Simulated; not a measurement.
Run report: LaCo₅, single-point calculation

The run: single-point calculation of LaCo₅ (P6/mmm, 6 atoms in the cell). Method and program: DFT PBE, scalar-relativistic, plane waves, PAW, spin-polarised.

The structure was built on a prototype by a generator; it need not be a known phase. Figures and captions count atoms from 1; the log counts them from 0 in places.

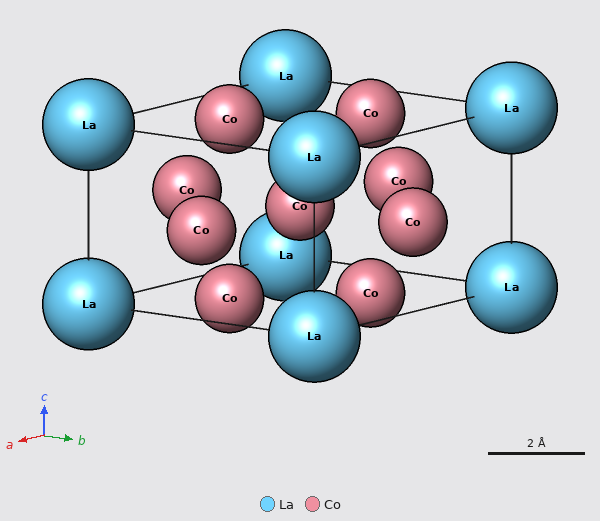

**Figure 1.** The structure (spheres-only view of the cell of the calculation, seen at an oblique angle). An atom can appear more than once, as a periodic image.

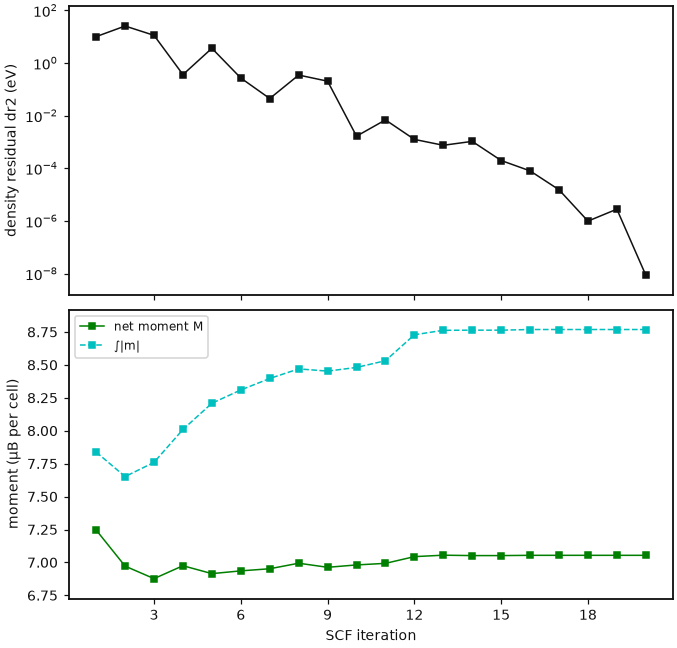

**Figure 2.** Convergence of the self-consistent field: density residual dr2 and magnetic moment against the SCF iteration. The residual falls unevenly and jumps up by a factor of two or more 5 times on the way down. The net moment goes from 7.2 to 7.1 μB per cell.

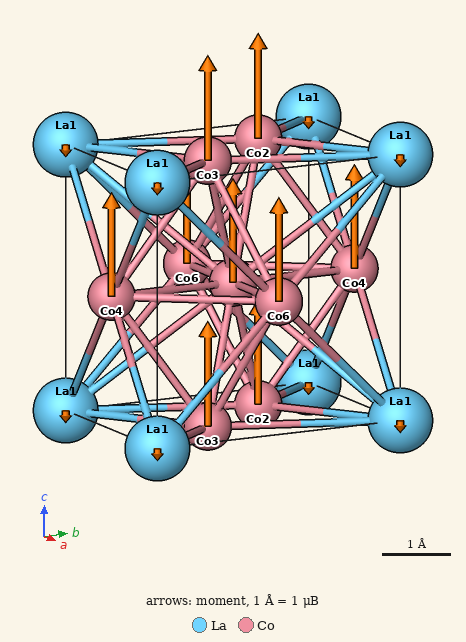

**Figure 3.** Magnetic moments of the sites as orange arrows (ball-and-stick view of the cell of the calculation, seen slightly off an axis; atoms are numbered from 1 in the order of the input); small moments hardly show. The run is collinear, so the axis drawn is arbitrary. Site moments: Co2, Co3 (1.59 μB); Co4, Co5, Co6 (1.57 μB); La1 (−0.19 μB). They are counted near the atoms and needn't add up to the moment of the cell.

The input and output of the run follow.

## Input file
```yaml
crystal:
  lattice:
    - [5.13291184, 0.0, 0.0]
    - [-2.56645592, 4.44523205, 0.0]
    - [0.0, 0.0, 3.97242743]
  atoms:
    - { symbol: La, position: [0.0, 0.0, 0.0] }
    - { symbol: Co, position: [0.3333333333, 0.6666666667, 0.0], spin: 1.5 }
    - { symbol: Co, position: [0.6666666667, 0.3333333333, 0.0], spin: 1.5 }
    - { symbol: Co, position: [0.5, 0.0, 0.5], spin: 1.5 }
    - { symbol: Co, position: [0.5, 0.5, 0.5], spin: 1.5 }
    - { symbol: Co, position: [0.0, 0.5, 0.5], spin: 1.5 }
basis:
  ecutwfc: 420
kpoints:
  mp_grid: { grid: [6, 6, 4] }
hamiltonian:
  xc: pbe
scf:
  occupations: { method: gaussian, width: 0.1 }
  lower_state_search: "off"
output:
  forces: true
  stress: true
  eigenvalues: true
  populations: true
magnetization:
  spin_polarized: true
```

Command:
```bash
dft run input.yaml --threads 8 --pin off --max-ram 14336MiB --backend cpu --events-out ev --progress --plain --runs-dir out
```

## The program's output
```
La: projections on atomic orbitals take those of the free atom [Kr 4d10] 4f0 5s2 5p6 5d1 6s2, of charge +0.00 (hamiltonian.pseudopotentials.projection_atoms); the dataset's partial waves leave at most 1.9e-5 of an orbital's norm unspanned inside its sphere
Engine: dft, x86_64-unknown-linux-gnu
Pseudopotentials: kind: paw
Pseudopotential: La, paw, valence charge 11, recommended cutoff 420 eV (normal), La.paw
Pseudopotential: Co, paw, valence charge 17, recommended cutoff 420 eV (normal), Co.paw
Functional definition: PBE
  parameter kappa = 0.804
  parameter beta = 0.06672455060314922
  exchange = pbe_x(kappa = kappa, mu = beta*pi^2/3)
  correlation = pbe_c(beta = beta)
Crystal: 6 atoms, lattice volume = 90.639 Å³
Basis set: ecut = 420 eV, 1783 PW (Γ), exchange–correlation on 72×72×54 points (8 copies of the dense FFT grid, shifted against one another)
Bands: 63, of which v1, the nominal top of the filled ones, is band 48 counted from 1 (47 counted from 0)
Symmetry: 24 space group operations
Space group: P6/mmm (ITA 191), of the structure as read, at distance tolerance 4.5e-5 Å
Magnetic group: BNS 191.233 (UNI 1463), of the structure as read, at distance tolerance 4.5e-5 Å
k-points: 21 of 144
Non-local potential: La, projectors of the file, l = 0: 3, l = 1: 2, l = 2: 2, l = 3: 3
Non-local potential: Co, projectors of the file, l = 0: 3, l = 1: 2, l = 2: 3, l = 3: 1
PAW form: soft (Blöchl's): semilocal exchange-correlation on the pseudo side does not see the compensation charge
PAW one-centre angular grid: La, 590 points (default); XC on 64 Gauss nodes
PAW one-centre angular grid: Co, 590 points (default); XC on 64 Gauss nodes
Initial density: superposition of atomic densities (chi_scale 0.1, normalization cell, long waves kept (reshape's long-wave potential 0.00 eV rms))
Starting moments: Σ|m| = 7.5 μB on 5 of 6 sites
Initial wavefunctions: pseudopotential atomic-orbital guess
Functional: x = pbe(κ = 0.804, μ = 0.2195149727645171), c = pbe(β = 0.06672455060314922)
SCF iter   1: F=—  HF=-31881.377419 eV  |F-HF|=—  |Δ(HF+E_count)|=         —  Δρ=9.42e-2 (↑3.43e-2 ↓9.42e-2)  dr2=1.01e1  dr2_m=8.85e-1  M=7.246 μB ∫|m|=7.838 μB  β_m=0.30  ethr=3.10e-3  ⟨swp⟩=4.0  Hψ=8466  notcnv=0
preconditioner: auto → Kerker (q_TF=auto, 2.755 Å⁻¹)  [metal: Δε(μ)=0.006 eV  Ē_g=5.576 eV  σ=0.100 eV  W_gap=0.03  n_scr=26 (ndim 8)  ℏωp=28.7 eV  f_vac=0.000  D(μ)=12.28/eV (n_scr^D=192)]
spin=Collinear: Kerker preconditioning applied to the charge; magnetization (m = ρ↑ − ρ↓) channel mixes plain (no charge-response kernel on spin).
SCF iter   2: F=—  HF=-31881.465965 eV  |F-HF|=—  |Δ(HF+E_count)|=   8.85e-2  Δρ=1.51e-1 (↑4.14e-2 ↓1.51e-1)  dr2=2.55e1  dr2_m=3.18e0  M=6.972 μB ∫|m|=7.652 μB  β_m=0.30  ethr=3.10e-3  ⟨swp⟩=2.0  Hψ=4367  notcnv=0  defer=285
SCF iter   3: F=—  HF=-31881.062325 eV  |F-HF|=—  |Δ(HF+E_count)|=   4.04e-1  Δρ=1.04e-1 (↑2.29e-2 ↓1.04e-1)  dr2=1.13e1  dr2_m=1.77e0  M=6.877 μB ∫|m|=7.760 μB  β_m=0.30  ethr=3.10e-3  ⟨swp⟩=2.3  Hψ=3835  notcnv=0  defer=289
SCF iter   4: F=—  HF=-31880.758650 eV  |F-HF|=—  |Δ(HF+E_count)|=   3.04e-1  Δρ=2.34e-2 (↑1.33e-2 ↓2.34e-2)  dr2=3.64e-1  dr2_m=2.22e-1  M=6.975 μB ∫|m|=8.010 μB  β_m=1.00  ethr=3.10e-3  ⟨swp⟩=2.0  Hψ=3286  notcnv=0  defer=273
SCF iter   5: F=—  HF=-31880.919565 eV  |F-HF|=—  |Δ(HF+E_count)|=   1.61e-1  Δρ=6.09e-2 (↑1.54e-2 ↓6.09e-2)  dr2=3.64e0  dr2_m=6.63e-1  M=6.915 μB ∫|m|=8.209 μB  β_m=0.30  ethr=3.79e-4  ⟨swp⟩=2.1  Hψ=4863  notcnv=0  defer=284
SCF iter   6: F=—  HF=-31880.822405 eV  |F-HF|=—  |Δ(HF+E_count)|=   9.72e-2  Δρ=1.34e-2 (↑9.61e-3 ↓1.34e-2)  dr2=2.70e-1  dr2_m=4.51e-2  M=6.936 μB ∫|m|=8.310 μB  β_m=0.30  ethr=3.79e-4  ⟨swp⟩=2.0  Hψ=3377  notcnv=0  defer=287
SCF iter   7: F=—  HF=-31880.812338 eV  |F-HF|=—  |Δ(HF+E_count)|=   1.01e-2  Δρ=8.70e-3 (↑5.32e-3 ↓8.70e-3)  dr2=4.50e-2  dr2_m=2.98e-2  M=6.952 μB ∫|m|=8.397 μB  β_m=0.30  ethr=2.81e-4  ⟨swp⟩=1.7  Hψ=2715  notcnv=0  defer=283
Mixer restart at iter 7: flushing history
spin-set hold released at iteration 7 (site moments contracting): the magnetisation degrees of freedom join the quasi-Newton model from the next iteration; the mixer history was flushed
SCF iter   8: F=—  HF=-31880.833816 eV  |F-HF|=—  |Δ(HF+E_count)|=   2.15e-2  Δρ=1.76e-2 (↑6.02e-3 ↓1.76e-2)  dr2=3.50e-1  dr2_m=5.25e-2  M=6.994 μB ∫|m|=8.470 μB  β_m=0.18  ethr=4.68e-5  ⟨swp⟩=2.1  Hψ=3795  notcnv=0  defer=283  recentre
SCF iter   9: F=—  HF=-31880.828309 eV  |F-HF|=—  |Δ(HF+E_count)|=   5.51e-3  Δρ=1.55e-2 (↑4.54e-3 ↓1.55e-2)  dr2=2.05e-1  dr2_m=5.23e-2  M=6.963 μB ∫|m|=8.453 μB  β_m=0.02  ethr=4.68e-5  ⟨swp⟩=2.0  Hψ=3786  notcnv=0  defer=283
SCF iter  10: F=—  HF=-31880.827113 eV  |F-HF|=—  |Δ(HF+E_count)|=   1.20e-3  Δρ=5.19e-3 (↑4.17e-3 ↓5.19e-3)  dr2=1.67e-3  dr2_m=1.77e-2  M=6.981 μB ∫|m|=8.481 μB  β_m=0.03  ethr=4.68e-5  ⟨swp⟩=1.4  Hψ=2770  notcnv=0  defer=279
SCF iter  11: F=—  HF=-31880.835581 eV  |F-HF|=—  |Δ(HF+E_count)|=   8.47e-3  Δρ=4.26e-3 (↑4.26e-3 ↓3.47e-3)  dr2=6.94e-3  dr2_m=1.08e-2  M=6.993 μB ∫|m|=8.532 μB  β_m=0.11  ethr=1.74e-6  ⟨swp⟩=2.4  Hψ=4354  notcnv=0  defer=279
SCF iter  12: F=—  HF=-31880.847986 eV  |F-HF|=—  |Δ(HF+E_count)|=   1.24e-2  Δρ=2.14e-3 (↑2.14e-3 ↓1.46e-3)  dr2=1.26e-3  dr2_m=2.18e-3  M=7.044 μB ∫|m|=8.729 μB  β_m=0.24  ethr=1.74e-6  ⟨swp⟩=2.0  Hψ=4734  notcnv=0  defer=279
SCF iter  13: F=—  HF=-31880.847615 eV  |F-HF|=—  |Δ(HF+E_count)|=   3.70e-4  Δρ=1.03e-3 (↑8.34e-4 ↓1.03e-3)  dr2=7.53e-4  dr2_m=5.55e-4  M=7.055 μB ∫|m|=8.763 μB  β_m=0.49  ethr=1.31e-6  ⟨swp⟩=2.1  Hψ=3795  notcnv=0  defer=279
SCF iter  14: F=—  HF=-31880.848023 eV  |F-HF|=—  |Δ(HF+E_count)|=   4.08e-4  Δρ=8.03e-4 (↑6.60e-4 ↓8.03e-4)  dr2=1.06e-3  dr2_m=2.72e-5  M=7.052 μB ∫|m|=8.764 μB  β_m=0.75  ethr=7.84e-7  ⟨swp⟩=2.0  Hψ=3773  notcnv=0  defer=279
SCF iter  15: F=—  HF=-31880.848096 eV  |F-HF|=—  |Δ(HF+E_count)|=   7.21e-5  Δρ=3.20e-4 (↑2.90e-4 ↓3.20e-4)  dr2=1.99e-4  dr2_m=7.76e-6  M=7.052 μB ∫|m|=8.764 μB  β_m=0.87  ethr=7.84e-7  ⟨swp⟩=2.0  Hψ=3924  notcnv=0  defer=279
SCF iter  16: F=—  HF=-31880.848086 eV  |F-HF|=—  |Δ(HF+E_count)|=   9.56e-6  Δρ=2.59e-4 (↑4.73e-5 ↓2.59e-4)  dr2=8.03e-5  dr2_m=9.47e-6  M=7.054 μB ∫|m|=8.769 μB  β_m=0.80  ethr=2.08e-7  ⟨swp⟩=1.5  Hψ=2891  notcnv=0  defer=279
SCF iter  17: F=—  HF=-31880.848086 eV  |F-HF|=—  |Δ(HF+E_count)|=   2.38e-7  Δρ=1.11e-4 (↑2.53e-5 ↓1.11e-4)  dr2=1.54e-5  dr2_m=1.57e-6  M=7.054 μB ∫|m|=8.769 μB  β_m=0.56  ethr=8.36e-8  ⟨swp⟩=1.3  Hψ=2491  notcnv=0  defer=279
SCF iter  18: F=—  HF=-31880.848086 eV  |F-HF|=—  |Δ(HF+E_count)|=   5.05e-7  Δρ=3.48e-5 (↑3.52e-6 ↓3.48e-5)  dr2=9.94e-7  dr2_m=2.40e-7  M=7.054 μB ∫|m|=8.769 μB  β_m=0.76  ethr=1.61e-8  ⟨swp⟩=1.8  Hψ=2472  notcnv=0  defer=279
SCF iter  19: F=—  HF=-31880.848086 eV  |F-HF|=—  |Δ(HF+E_count)|=   3.40e-8  Δρ=5.31e-5 (↑6.92e-6 ↓5.31e-5)  dr2=2.82e-6  dr2_m=4.54e-7  M=7.054 μB ∫|m|=8.769 μB  β_m=0.76  ethr=1.04e-9  ⟨swp⟩=1.6  Hψ=2441  notcnv=0  defer=279
SCF iter  20: F=-31880.848086 eV  HF=-31880.848086 eV  |F-HF|=7.19e-9  |Δ(HF+E_count)|=   7.81e-8  Δρ=1.86e-6 (↑1.86e-6 ↓1.32e-6)  dr2=8.81e-9  dr2_m=1.28e-10  M=7.054 μB ∫|m|=8.769 μB  ethr=1.04e-10  ⟨swp⟩=8.7  Hψ=10437  notcnv=0
SCF 1 converged in 20 iterations: F = -31880.848086 eV  dr2 = 8.81e-9
  greatest PAW one-centre occupation: 1.001 electrons in one spin orbital (limit 2), on the Co atom at site 2 (counted from 0), in its partial waves of l = 1
SCF converged after 20 iterations
Magnetization: 7.0541 μB (51.5271 up, 44.4729 down)
Absolute magnetization: 8.7695 μB (∫|ρ↑−ρ↓|, with the PAW one-centre terms)
Spin contamination: 0.3377 ħ² per cell (⟨S²⟩ above its minimum at these occupations)
Per-site moments (μB) at R_I (Å): [(-0.19411958234439539, 1.2224388135885649), (1.5883141925520143, 1.022185508208838), (1.5883141925520141, 1.0221855082088378), (1.569920863635339, 1.022185508208838), (1.5699208636353394, 1.022185508208838), (1.5699208636353401, 1.0221855082088378)]
Free energy (F): -31880.848086 eV
Harris-Foulkes:  -31880.848086 eV  (|F-HF|=7.19e-9)
Internal energy: -31880.789906 eV  (E = F + TS)
E sigma→0 (E₀):  -31880.818996 eV
Entropy (-TS):   -0.058180 eV (-9.697 meV/atom)
Fermi energy:    15.477502 eV
--- Per-component energies (eV) ---
  E_band       = -1473.530172
  E_kinetic    = 2458.698656
  E_local      = -18179.815028  (includes V_loc(G=0)·N_el)
  E_nonlocal   = 2370.991932
  E_hartree    = 7780.777073
  E_xc         = -931.600123
  E_vxc        = -1169.595591  (∫ρ·V_xc dr)
  E_paw        = -12996.928021  (= ΣΔE_a)
  E_vpaw       = -2515.366595  (= ΣTr[D̂ρ^β])
  E_aug_tail   = 0.000320  (compensation charges beyond the density's cutoff)
  E_ewald      = -12382.914715
  E_smearing   = -0.058180  (= −TS)
  E_closure    = -0.000000  (closes the sum)
  Σ components = -31880.848086   (vs F -31880.848086, Δ=0.00e0)
--- Forces (eV/Å), atoms counted from 1 ---
  atom   1  La     0.00000000     0.00000000     0.00000000
  atom   2  Co     0.00000000    -0.00000000     0.00000000
  atom   3  Co     0.00000000     0.00000000     0.00000000
  atom   4  Co    -0.00000000    -0.00000000     0.00000000
  atom   5  Co     0.00000000     0.00000000     0.00000000
  atom   6  Co     0.00000000    -0.00000000     0.00000000
  max |Σ_I F_I| component: 2.31e-17 eV/Å
--- Stress (GPa, compression-positive) ---
       -4.864142      -0.000000      -0.000000
       -0.000000      -4.864142      -0.000000
       -0.000000      -0.000000      -3.863867
  P = ⅓ Tr σ = -4.5307 GPa (-45.307 kbar)
--- Band table (eV; the first three rows and the last of 42) ---
  k-point 0 ↑: bands = ["-80.4440", "-80.4311", "-80.3833", "-80.3762", "-80.3762", "-43.9104", "-43.8405", "-43.8273", "-43.7213", "-43.7213", "-43.6508", "-43.6508", "-43.6380", "-43.6380", "-43.6004", "-43.6004", "-43.5999", "-43.5441", "-43.5441", "-43.4984", "-16.2257", "-0.1337", "-0.1337", "0.1920", "8.1628", "10.8970", "11.7369", "11.7369", "11.7930", "11.7930", "12.0742", "12.1380", "12.1691", "12.1691", "12.3367", "12.8705", "12.8705", "13.4566", "13.4566", "13.5232", "13.5232", "13.6345", "13.8174", "13.8679", "13.8679", "14.1908", "14.1908", "14.8474", "14.9976", "14.9976", "15.6026", "16.3798", "16.3798", "17.0656", "17.3197", "17.6397", "17.6397", "18.5269", "18.5520", "18.5520", "19.0049", "19.2234", "19.2646"]
  k-point 1 ↑: bands = ["-80.4392", "-80.4310", "-80.3881", "-80.3762", "-80.3762", "-43.9126", "-43.8817", "-43.7549", "-43.7116", "-43.7116", "-43.7003", "-43.7003", "-43.6295", "-43.6100", "-43.6100", "-43.5884", "-43.5884", "-43.5441", "-43.5441", "-43.4984", "-16.2075", "-0.1103", "-0.1103", "-0.0864", "8.8621", "11.0470", "11.3421", "11.5991", "11.5991", "12.0594", "12.0594", "12.3470", "12.3470", "12.4443", "13.1135", "13.1135", "13.1198", "13.1198", "13.3758", "13.4792", "13.7823", "13.8823", "13.8823", "13.9813", "13.9813", "14.2988", "14.2988", "14.3935", "14.3935", "14.8477", "14.8528", "15.7478", "16.0527", "16.0527", "16.7662", "16.7662", "18.1295", "18.5093", "18.5093", "18.5669", "18.7130", "18.7130", "18.7782"]
  k-point 2 ↑: bands = ["-80.4333", "-80.4310", "-80.3942", "-80.3761", "-80.3761", "-43.9450", "-43.8438", "-43.7232", "-43.7232", "-43.7223", "-43.6996", "-43.6996", "-43.6685", "-43.6221", "-43.6221", "-43.5655", "-43.5655", "-43.5441", "-43.5441", "-43.4984", "-16.1892", "-0.3439", "-0.0867", "-0.0867", "10.2089", "10.8211", "11.0331", "11.4781", "11.4781", "12.5940", "12.5940", "12.6848", "12.7092", "12.7092", "12.9129", "12.9129", "13.0258", "13.0258", "13.0925", "13.1607", "13.5364", "13.5364", "13.7479", "13.9764", "13.9764", "14.1591", "14.3509", "14.3509", "14.8479", "14.8692", "14.8692", "15.3040", "15.3040", "16.0901", "16.0961", "16.0961", "18.2863", "18.4078", "18.4570", "18.4570", "18.6059", "18.6615", "18.6615"]
  k-point 20 ↓: bands = ["-78.5343", "-78.5343", "-78.4993", "-78.4993", "-78.4899", "-41.9640", "-41.9640", "-41.9110", "-41.8853", "-41.8853", "-41.8149", "-41.7940", "-41.7940", "-41.7849", "-41.7679", "-41.7654", "-41.7654", "-41.7404", "-41.7313", "-41.7313", "-16.3109", "-0.4840", "-0.3067", "-0.3067", "11.2655", "11.2655", "11.9882", "11.9882", "12.9026", "13.1073", "13.5994", "13.6008", "13.6008", "13.6620", "13.6620", "14.1715", "14.1715", "14.2210", "14.6185", "14.6185", "14.8673", "14.9524", "14.9524", "15.0829", "15.3959", "15.4763", "15.6942", "15.6942", "15.9457", "16.1847", "16.1847", "16.8250", "16.8902", "16.8902", "18.0265", "18.2992", "18.2992", "18.3856", "18.5659", "18.6149", "18.6149", "18.7966", "19.8523"]
--- Löwdin populations: 6 sites ---
  site symbol       q [e]    m [muB]
     0     La     11.4940    -0.5783
     1     Co     16.6888     1.5924
     2     Co     16.6888     1.5924
     3     Co     16.7289     1.5721
     4     Co     16.7289     1.5721
     5     Co     16.7289     1.5721
  spilling = 0.009809 (of n_electrons = 96.000000)
```

## File populations.tsv
```
# site	symbol	l	j	q_up	q_dn
# orbitals = lowdin
# n_electrons = 96.000000
# spilling = 0.009809
# projection_atom_La: [Kr 4d10] 4f0 5s2 5p6 5d1 6s2
0	La	0_5S	-	0.977315	0.976851
0	La	0_6S	-	0.342469	0.402347
0	La	1_5P	-	2.978596	2.980622
0	La	2_5D	-	1.054920	1.524689
0	La	3_4F	-	0.104553	0.151633
1	Co	0_3S	-	0.990511	0.990981
1	Co	0_4S	-	0.434776	0.444771
1	Co	1_3P	-	2.996888	2.997206
1	Co	2_3D	-	4.718409	3.115258
2	Co	0_3S	-	0.990511	0.990981
2	Co	0_4S	-	0.434776	0.444771
2	Co	1_3P	-	2.996888	2.997206
2	Co	2_3D	-	4.718409	3.115258
3	Co	0_3S	-	0.992569	0.992950
3	Co	0_4S	-	0.447510	0.470789
3	Co	1_3P	-	2.997906	2.998117
3	Co	2_3D	-	4.712508	3.116550
4	Co	0_3S	-	0.992569	0.992950
4	Co	0_4S	-	0.447510	0.470789
4	Co	1_3P	-	2.997906	2.998117
4	Co	2_3D	-	4.712508	3.116550
5	Co	0_3S	-	0.992569	0.992950
5	Co	0_4S	-	0.447510	0.470789
5	Co	1_3P	-	2.997906	2.998117
5	Co	2_3D	-	4.712508	3.116550
```

## Results in brief

- outcome: converged
- space group (tolerance 0.01 Å): P6/mmm (191)
- electrons treated: 96
- free energy: −31880.8481 eV
- Fermi energy: 15.478 eV
- gap on the k-point mesh: none (metallic)
- net moment of the cell: 7.05 μB
- integrated absolute moment: 8.77 μB
- pressure: −4.53 GPa
- largest force (length of the vector): under 0.001 eV/Å
- hardware: 8 threads of Intel Xeon (Granite Rapids), 32 GiB of memory available, shared host
- wall time: 2.2 s (CPU time 14 s)
- peak memory: 0.69 GiB

## Notes

The electronic state found may not be the lowest one.
